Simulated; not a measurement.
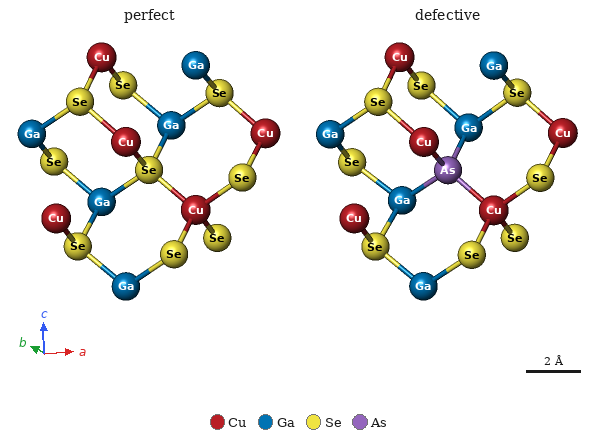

Left: perfect GaCuSe₂. Right: the same region with one point defect, after relaxing the atoms in a supercell of 64 sites. Style: ball-and-stick. Shown: the atoms within 5.4 Å of one point, in a slice 5.0 Å thick across the line of sight, slightly off an axis.

Method: DFT, PBEsol, PAW, plane waves. Settings: plane-wave cutoff 420 eV; k-point mesh 1 × 1 × 1; mesh shifted by (0.25, 0.25, 0.25); collinear spin. Fermi-Dirac smearing of 0.01 eV. The axes drawn are those of the host's conventional cell.

Which defect is it?

Answer. A selenium atom is replaced by arsenic.

The charge state of the cell is 0.

How does the lattice respond?

Answer. In the host the Se atom has 2 Cu at 2.38 Å, 2 Ga at 2.43 Å; the As atom ends with 2 Cu at 2.33 to 2.34 Å, 2 Ga at 2.38 Å. Of the host's atoms, a gallium atom moves furthest from its site, by 0.13 Å. The As atom itself moves 0.12 Å from where it was put. The cell's net moment is 0.96 μB.

Time and hardware: the PBEsol relaxation behind this (64 atoms in its input) needed 8.6 s of wall time on one NVIDIA GB200 GPU, with 8 threads of Arm Neoverse V2. The machine was shared with other jobs. The program was a development build.
